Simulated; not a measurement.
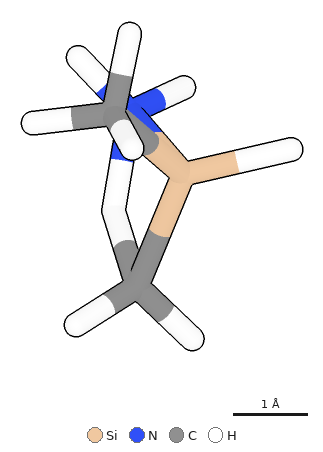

Starting structure of C₂H₉NSi (coarse preliminary run). A stick model, seen from a free direction.

The reaction that was planned forms N2–H4 and breaks Si1–N2, C3–H4 (atoms numbered from 1 in input order).

Theory: RKS PBE0-D4/def2-SVP.

Input file:
```yaml
crystal:
  periodic: [false, false, false]
  atoms:
    - {symbol: Si, position_ang: [-0.260108, 0.030811, -0.626267]}
    - {symbol: N, position_ang: [0.822156, 1.370391, 0.611580]}
    - {symbol: C, position_ang: [-1.546225, 0.376001, 0.609678]}
    - {symbol: H, position_ang: [-0.427391, 1.082173, 1.049342]}
    - {symbol: H, position_ang: [-0.265261, 0.662328, -1.979493]}
    - {symbol: C, position_ang: [0.672441, -1.588981, -0.604590]}
    - {symbol: H, position_ang: [1.019628, 2.282077, 0.191242]}
    - {symbol: H, position_ang: [1.698209, 1.035680, 1.021646]}
    - {symbol: H, position_ang: [-2.383898, 1.016788, 0.297962]}
    - {symbol: H, position_ang: [-1.897261, -0.469617, 1.219261]}
    - {symbol: H, position_ang: [0.801638, -1.935758, 0.432369]}
    - {symbol: H, position_ang: [0.102886, -2.360686, -1.147435]}
    - {symbol: H, position_ang: [1.663286, -1.501106, -1.075295]}
basis:
  gaussian: {orbitals: def2-SVP}
hamiltonian: {xc: pbe0, dispersion: d4}
saddle:
  f_tol: 0.04
  max_steps: 70
  order_check: false
  mode_guess:
    - [-0.5103, -0.6316, -0.5837]
    - [-0.4119, 0.4189, 0.9067]
    - [-0.8025, -0.5065, -0.3154]
    - [1.7247, 0.7192, -0.0077]
    - [0.0000, 0.0000, 0.0000]
    - [0.0000, 0.0000, 0.0000]
    - [0.0000, 0.0000, 0.0000]
    - [0.0000, 0.0000, 0.0000]
    - [0.0000, 0.0000, 0.0000]
    - [0.0000, 0.0000, 0.0000]
    - [0.0000, 0.0000, 0.0000]
    - [0.0000, 0.0000, 0.0000]
    - [0.0000, 0.0000, 0.0000]
```

> What does the optimiser find from here?

The search converged after 13 steps with a largest force component of 0.00086 eV/Å and a curvature of −6.88 eV/Å² along the mode that it followed. The largest move after the best rigid fit is that of H4, 0.26 Å. By element the largest moves are H 0.26 Å, N 0.16 Å, Si 0.08 Å, C 0.08 Å. Among the contacts that change: C3–H4 1.394 → 1.724 Å, Si1–N2 2.121 → 1.939 Å, N2–H4 1.355 → 1.180 Å, Si1–C3 1.817 → 1.788 Å. Among the angles between lasting bonds that change: N2–Si1–C3 81.0° → 89.1°, N2–Si1–H5 105.3° → 100.8°, Si1–N2–H7 114.9° → 118.7°.

Final geometry:

```xyz
13

Si   -0.2877    0.0721   -0.5588
N     0.8186    1.2833    0.4756
C    -1.6125    0.3258    0.6150
H    -0.1887    1.1789    1.0811
H    -0.2382    0.7276   -1.9073
C     0.6782   -1.5368   -0.5602
H     1.0014    2.2183    0.1060
H     1.6567    0.9362    0.9461
H    -2.4337    0.9971    0.3243
H    -1.9907   -0.5544    1.1546
H     0.7577   -1.9350    0.4637
H     0.1478   -2.2897   -1.1641
H     1.6912   -1.4235   -0.9760
```

After the run, drawn alike:

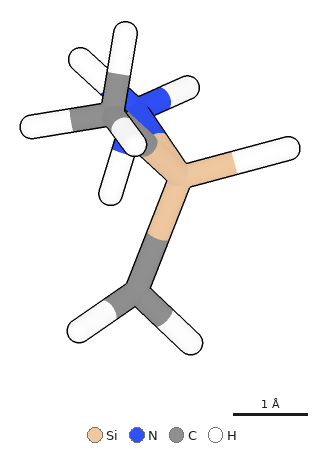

Timing: the run behind this (13 atoms in its input) took 54 s (wall time) on 4 threads (processor not recorded). The program was a development build.
